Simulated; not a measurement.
# Bond angles in 33Al₂O₃–33CaO–33SiO₂ (mol %) glass

A 33Al₂O₃–33CaO–33SiO₂ (mol %) glass at 2.81 g/cm³. 110 atoms were held at 4500 K as a melt, then quenched to 300 K at 10 K/ps, with the pair potential of Pedone and co-workers (2006). After that cell and atoms were relaxed with PBE, which took the density from 2.95 to 2.81 g/cm³.

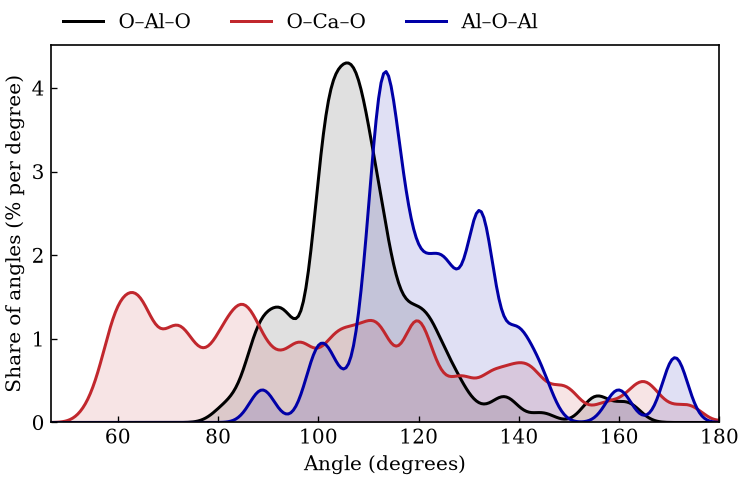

The O–Al–O angles average 108.9° with a standard deviation of 14.6°; 19 of the 22 Al atoms have four neighbours and 3 five, counted to 2.4 Å. The O–Ca–O angles average 101.7° with a standard deviation of 30.8°; 7 of the 11 Ca atoms have six neighbours, 3 seven and 1 four, counted to 3.0 Å. The Al–O–Al angles average 123.8° with a standard deviation of 17.2°. Real glass of this kind has fewer aluminium atoms without exactly four oxygens; some of these come from the fast quench. The curves are smoothed by 2.5°.

Values given without a source come from calculations.

Measured cost: 5.3 min on 4 threads of Intel Xeon Platinum 8375C at 2.90GHz (Ice Lake), shared host (cell relaxation, PBE, CaAl2SiO6, 110 atoms, k-mesh 1×1×1, cutoff 420 eV).
